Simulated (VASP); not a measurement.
**PbSe: geometry relaxation (part 1 of 2)**

- system: PbSe (2 atoms in the cell)
- method: Kohn-Sham DFT of a periodic cell, PBE, VASP PAW PBE potentials, recommended, no spin polarisation (VASP 6.6.1)

The structure was built on a prototype by a generator; it need not be a known phase.

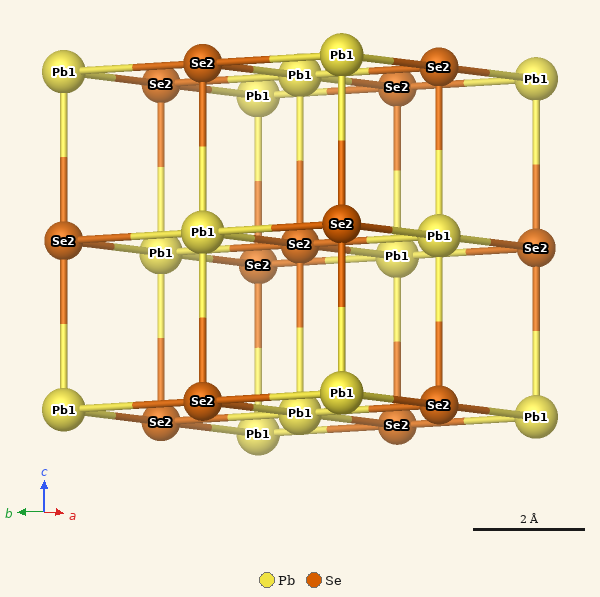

The structure as given in the input (ball-and-stick view of the cell 4 times as large as that of the calculation, set on its symmetry axes, seen at an oblique angle; atoms are numbered from 1 in the order of the input). Near neighbours in the crystal (not all of them lie inside the picture): Pb has 6 Se at 3.06 Å; Se has 6 Pb at 3.06 Å.

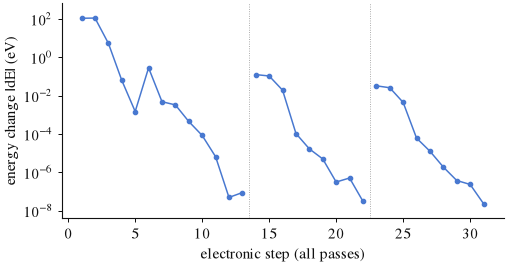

Convergence of the self-consistent field: energy change |dE| against the electronic step. Each stretch between dotted lines is the SCF of one geometry step of a relaxation. The 3 ionic steps take 9 to 13 electronic steps each. The density is held fixed in the first few steps, and dE rises again when its update begins.

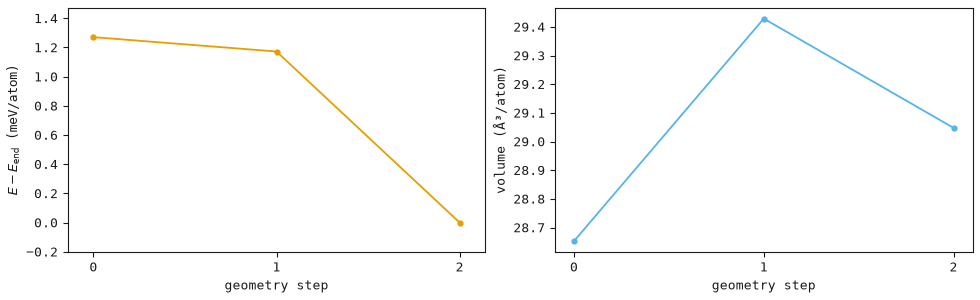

Progress of the relaxation, step by step (steps are counted from 0). After 2 geometry steps the energy has fallen by 1.3 meV per atom. All forces vanish by symmetry, so only the cell relaxes. The atoms keep their places relative to the cell (all moves are under 0.005 Å). The volume changes by +1.4 %, with a = b = c 6.120 → 6.148 Å (+0.5 %). Among the contacts that change: Pb1–Se2 3.060 → 3.074 Å. The space group stays Fm-3m (No. 225). (Atoms are counted from 1 in the order of the input.)

The input that produced these results follows, with the program's output.

**INCAR**
```
SYSTEM = PbSe
PREC = Accurate
ENCUT = 230
EDIFF = 1E-7
ISMEAR = 0
SIGMA = 0.02
LREAL = .FALSE.
LASPH = .TRUE.
NELM = 120
ALGO = Normal
ISIF = 3
LWAVE = .FALSE.
LCHARG = .FALSE.
GGA = PE
IBRION = 2
NSW = 40
EDIFFG = -0.005
```

**KPOINTS**
```
Automatic mesh
0
G
  10 10 10
  0 0 0
```

**POSCAR**
```
PbSe
1.0
    0.0000000000      3.0600000000      3.0600000000
    3.0600000000      0.0000000000      3.0600000000
    3.0600000000      3.0600000000      0.0000000000
Pb Se
1 1
Direct
    0.0000000000      0.0000000000      0.0000000000
    0.5000000000      0.5000000000      0.5000000000
```

Command:
```bash
cat potpaw_PBE.64/Pb_d/POTCAR potpaw_PBE.64/Se/POTCAR > POTCAR
mpirun -np 1 vasp_std > vasp.out
```

**OSZICAR**
```
N       E                     dE             d eps       ncg     rms          rms(c)
DAV:   1     0.109816196415E+03    0.10982E+03   -0.65563E+03  1378   0.766E+02
DAV:   2    -0.297634075755E+01   -0.11279E+03   -0.11118E+03  1610   0.264E+02
DAV:   3    -0.838764474478E+01   -0.54113E+01   -0.54025E+01  1544   0.619E+01
DAV:   4    -0.845106302320E+01   -0.63418E-01   -0.63411E-01  1596   0.884E+00
DAV:   5    -0.845256458807E+01   -0.15016E-02   -0.15016E-02  1538   0.107E+00    0.286E+00
DAV:   6    -0.816684049182E+01    0.28572E+00   -0.74611E-01  1798   0.606E+00    0.164E+00
DAV:   7    -0.816196717298E+01    0.48733E-02   -0.12940E-01  1472   0.190E+00    0.890E-01
DAV:   8    -0.816528629882E+01   -0.33191E-02   -0.14105E-02  1418   0.137E+00    0.154E-01
DAV:   9    -0.816483439092E+01    0.45191E-03   -0.26638E-03  1928   0.529E-01    0.535E-02
DAV:  10    -0.816491890127E+01   -0.84510E-04   -0.22059E-04  1430   0.107E-01    0.203E-02
DAV:  11    -0.816492549974E+01   -0.65985E-05   -0.77018E-05  1654   0.919E-02    0.792E-03
DAV:  12    -0.816492545036E+01    0.49377E-07   -0.44072E-06  1634   0.141E-02    0.279E-03
DAV:  13    -0.816492536170E+01    0.88660E-07   -0.59547E-07  1490   0.710E-03
   1 F= -.81649254E+01 E0= -.81649254E+01  d E =-.816493E+01
       N       E                     dE             d eps       ncg     rms          rms(c)
DAV:   1    -0.829149580197E+01   -0.12657E+00   -0.41139E+00  1610   0.322E+01    0.185E+00
DAV:   2    -0.818448192287E+01    0.10701E+00   -0.19430E-01  1586   0.678E+00    0.708E-01
DAV:   3    -0.816500271167E+01    0.19479E-01   -0.83144E-02  1622   0.420E+00    0.127E-01
DAV:   4    -0.816510943668E+01   -0.10673E-03   -0.13713E-03  1334   0.354E-01    0.543E-02
DAV:   5    -0.816512625707E+01   -0.16820E-04   -0.32943E-04  1574   0.233E-01    0.190E-02
DAV:   6    -0.816512123179E+01    0.50253E-05   -0.36398E-05  1508   0.958E-02    0.279E-03
DAV:   7    -0.816512154597E+01   -0.31418E-06   -0.68775E-07  1574   0.930E-03    0.147E-03
DAV:   8    -0.816512205504E+01   -0.50907E-06   -0.33344E-07  1406   0.744E-03    0.480E-04
DAV:   9    -0.816512208607E+01   -0.31034E-07   -0.32756E-08   880   0.220E-03
   2 F= -.81651221E+01 E0= -.81651221E+01  d E =-.196724E-03
       N       E                     dE             d eps       ncg     rms          rms(c)
DAV:   1    -0.819797595151E+01   -0.32854E-01   -0.95631E-01  1610   0.150E+01    0.917E-01
DAV:   2    -0.817187350014E+01    0.26102E-01   -0.48441E-02  1586   0.348E+00    0.344E-01
DAV:   3    -0.816739496491E+01    0.44785E-02   -0.19246E-02  1622   0.205E+00    0.655E-02
DAV:   4    -0.816745651486E+01   -0.61550E-04   -0.35419E-04  1340   0.169E-01    0.237E-02
DAV:   5    -0.816746924254E+01   -0.12728E-04   -0.54762E-05  1598   0.984E-02    0.949E-03
DAV:   6    -0.816746734470E+01    0.18978E-05   -0.37527E-06  1592   0.304E-02    0.116E-03
DAV:   7    -0.816746696750E+01    0.37720E-06   -0.14904E-07  1310   0.355E-03    0.590E-04
DAV:   8    -0.816746673227E+01    0.23522E-06   -0.49938E-08   676   0.305E-03    0.250E-04
DAV:   9    -0.816746670889E+01    0.23380E-07   -0.97971E-09   676   0.870E-04
   3 F= -.81674667E+01 E0= -.81674667E+01  d E =-.254135E-02
```

**Parts of OUTCAR**
```
SYSTEM = PbSe
   PREC = Accurate
   ENCUT = 230
   EDIFF = 1E-7
   ISMEAR = 0
   LREAL = .FALSE.
   LASPH = .TRUE.
   NELM = 120
   ISIF = 3
   GGA = PE
   IBRION = 2
   NSW = 40
   EDIFFG = -0.005

 ion  position               nearest neighbor table
   1  0.000  0.000  0.000-   2 3.06   2 3.06   2 3.06   2 3.06   2 3.06   2 3.06
   2  0.500  0.500  0.500-   1 3.06   1 3.06   1 3.06   1 3.06   1 3.06   1 3.06

  LATTYP: Found a face centered cubic cell.
 ALAT       =     6.1200000000

  Lattice vectors:

 A1 = (   0.0000000000,   3.0600000000,   3.0600000000)
 A2 = (   3.0600000000,   0.0000000000,   3.0600000000)
 A3 = (   3.0600000000,   3.0600000000,   0.0000000000)

Analysis of symmetry for initial positions (statically):
=====================================================================
 Subroutine PRICEL returns:
 Original cell was already a primitive cell.

 Routine SETGRP: Setting up the symmetry group for a
 face centered cubic supercell.

 Subroutine GETGRP returns: Found 48 space group operations
 (whereof 48 operations were pure point group operations)
 out of a pool of 48 trial point group operations.

The static configuration has the point symmetry O_h .

Analysis of symmetry for dynamics (positions and initial velocities):
=====================================================================
 Subroutine PRICEL returns:
 Original cell was already a primitive cell.

 Routine SETGRP: Setting up the symmetry group for a
 face centered cubic supercell.

 Subroutine GETGRP returns: Found 48 space group operations
 (whereof 48 operations were pure point group operations)
 out of a pool of 48 trial point group operations.

The dynamic configuration has the point symmetry O_h .

 Subroutine INISYM returns: Found 48 space group operations
 (whereof 48 operations are pure point group operations),
 and found     1 'primitive' translations

----------------------------------------------------------------------------------------

                                     Primitive cell

  volume of cell :      57.3052

  direct lattice vectors                    reciprocal lattice vectors
     0.000000000  3.060000000  3.060000000    -0.163398693  0.163398693  0.163398693
     3.060000000  0.000000000  3.060000000     0.163398693 -0.163398693  0.163398693
     3.060000000  3.060000000  0.000000000     0.163398693  0.163398693 -0.163398693

  length of vectors
     4.327493501  4.327493501  4.327493501     0.283014838  0.283014838  0.283014838

  position of ions in fractional coordinates (direct lattice)
     0.000000000  0.000000000  0.000000000
     0.500000000  0.500000000  0.500000000

  ion indices of the primitive-cell ions
   primitive index   ion index
                 1           1
                 2           2

----------------------------------------------------------------------------------------

 KPOINTS: Automatic mesh

Automatic generation of k-mesh.
 Grid dimensions read from file:
 generate k-points for:   10   10   10

 Generating k-lattice:

  Cartesian coordinates                     Fractional coordinates (reciprocal lattice)
    -0.016339869  0.016339869  0.016339869     0.100000000  0.000000000  0.000000000
     0.016339869 -0.016339869  0.016339869     0.000000000  0.100000000  0.000000000
     0.016339869  0.016339869 -0.016339869     0.000000000  0.000000000  0.100000000

  Length of vectors
     0.028301484  0.028301484  0.028301484

  Shift w.r.t. Gamma in fractional coordinates (k-lattice)
     0.000000000  0.000000000  0.000000000

 Subroutine IBZKPT returns following result:
 ===========================================

 Found     47 irreducible k-points:

 Following reciprocal coordinates:
            Coordinates               Weight
  0.000000  0.000000  0.000000      1.000000
  0.100000  0.000000  0.000000      8.000000
  0.200000  0.000000  0.000000      8.000000
  0.300000  0.000000  0.000000      8.000000
  0.400000  0.000000  0.000000      8.000000
  0.500000  0.000000  0.000000      4.000000
  0.100000  0.100000  0.000000      6.000000
  0.200000  0.100000  0.000000     24.000000
  0.300000  0.100000  0.000000     24.000000
  0.400000  0.100000  0.000000     24.000000
  0.500000  0.100000  0.000000     24.000000
 -0.400000  0.100000  0.000000     24.000000
 -0.300000  0.100000  0.000000     24.000000
 -0.200000  0.100000  0.000000     24.000000
 -0.100000  0.100000  0.000000     12.000000
  0.200000  0.200000  0.000000      6.000000
  0.300000  0.200000  0.000000     24.000000
  0.400000  0.200000  0.000000     24.000000
  0.500000  0.200000  0.000000     24.000000
 -0.400000  0.200000  0.000000     24.000000
 -0.300000  0.200000  0.000000     24.000000
 -0.200000  0.200000  0.000000     12.000000
  0.300000  0.300000  0.000000      6.000000
  0.400000  0.300000  0.000000     24.000000
 [... further k-points ...]
   k-points           NKPTS =     47   k-points in BZ     NKDIM =     47   number of bands    NBANDS=     14
   number of dos      NEDOS =    301   number of ions     NIONS =      2
   total plane-waves  NPLWV =  13824
   dimension x,y,z NGX =    24 NGY =   24 NGZ =   24
   dimension x,y,z NGXF=    48 NGYF=   48 NGZF=   48
   ions per type =               1   1
   NGX,Y,Z   is equivalent  to a cutoff of   9.22,  9.22,  9.22 a.u.
   NGXF,Y,Z  is equivalent  to a cutoff of  18.44, 18.44, 18.44 a.u.
 SYSTEM =  PbSe
   PREC   = accura    normal or accurate (medium, high low for compatibility)
   ISTART =      0    job   : 0-new  1-cont  2-samecut
   ICHARG =      2    charge: 1-file 2-atom 10-const
   ISPIN  =      1    spin polarized calculation?
   LNONCOLLINEAR =      F non collinear calculations
   LSORBIT =      F    spin-orbit coupling
   LASPH  =      T    aspherical Exc in radial PAW
   ENCUT  =  230.0 eV  16.90 Ry    4.11 a.u.   5.35  5.35  5.35*2*pi/ulx,y,z
   NELM   =    120;   NELMIN=  2; NELMDL= -5     # of ELM steps
   EDIFF  = 0.1E-06   stopping-criterion for ELM
   LREAL  =      F    real-space projection
   EDIFFG = -.5E-02   stopping-criterion for IOM
   NSW    =     40    number of steps for IOM
   IBRION =      2    ionic relax: 0-MD 1-quasi-New 2-CG
   NFREE  =      1    steps in history (QN), initial steepest desc. (CG)
   ISIF   =      3    stress and relaxation
   ISYM   =      2    0-nonsym 1-usesym 2-fastsym
   POTIM  = 0.5000    time-step for ionic-motion
   TEBEG  =    0.0;   TEEND  =   0.0 temperature during run
   PSTRESS=    0.0 pullay stress
   NELECT =      20.0000    total number of electrons
   NUPDOWN=      -1.0000    fix difference up-down
   EMIN   =  10.00;   EMAX   =-10.00  energy-range for DOS
   EFERMI =   0.00;   METHOD = LEGACY
   ISMEAR =     0;   SIGMA  =   0.02  broadening in eV -4-tet -1-fermi 0-gaus
   EFERMI_NEDOS =   21; number of points for ismear=-14 and -15
   IALGO  =     38    algorithm
   IMIX   =      4    mixing-type and parameters
     AMIX     =   0.40;   BMIX     =  1.00
     AMIX_MAG =   1.60;   BMIX_MAG =  1.00
  volume/ion in A,a.u.               =      28.65       193.36
  Fermi-wavevector in a.u.,A,eV,Ry     =   1.152622  2.178139 18.075836  1.328536
  Thomas-Fermi vector in A             =   2.289271
   LORBIT       =      0    0 simple, 1 ext, 2 COOP (PROOUT), +10 PAW based schemes
   GGA     = PE    functional components
   LHFCALC =     F    Hartree Fock is set to
   AEXX    =    0.0000 exact exchange contribution
   IVDW    =     0    specifies the selected vdW correction
   LEPSILON=     F    determine dielectric tensor
   LRPA    =     F    only Hartree local field effects (RPA)
 conjugate gradient relaxation of ions
 non-spin polarized calculation
 Gauss-broadening in eV      SIGMA  =   0.02
  energy-cutoff  :      230.00
  volume of cell :       57.31
 maximum number of plane-waves:       469
 NGX is ok and might be reduce to    24
   NGX = 11   NGY = 11   NGZ = 11

--------------------------------------- Ionic step        1  -------------------------------------------

 number of electron      19.9999993 magnetization

 Free energy of the ion-electron system (eV)
  ---------------------------------------------------
  ext. energy  EPLUGINS =         0.00000000
  ---------------------------------------------------
  free energy    TOTEN  =        -8.16492536 eV

  energy without entropy =       -8.16492536  energy(sigma->0) =       -8.16492536

------------------------ aborting loop because EDIFF is reached ----------------------------------------

  FORCE on cell =-STRESS in cart. coord.  units (eV):
  Direction    XX          YY          ZZ          XY          YZ          ZX
  --------------------------------------------------------------------------------------
  -------------------------------------------------------------------------------------
  Total        0.3709951      0.3709951      0.3709951      0.0000000     -0.0000000     -0.0000000
  in kB       10.3725236     10.3725236     10.3725236      0.0000000     -0.0000000     -0.0000000
  external PRESSURE =      10.3725236 kB  Pullay stress =       0.0000000 kB

 VOLUME and BASIS-vectors are now :
```

Cost: the PBE cell relaxation behind this (2 atoms in its input) took 19 s on one MPI rank of Intel Xeon Platinum 8488C (Sapphire Rapids). The host was shared with other jobs.
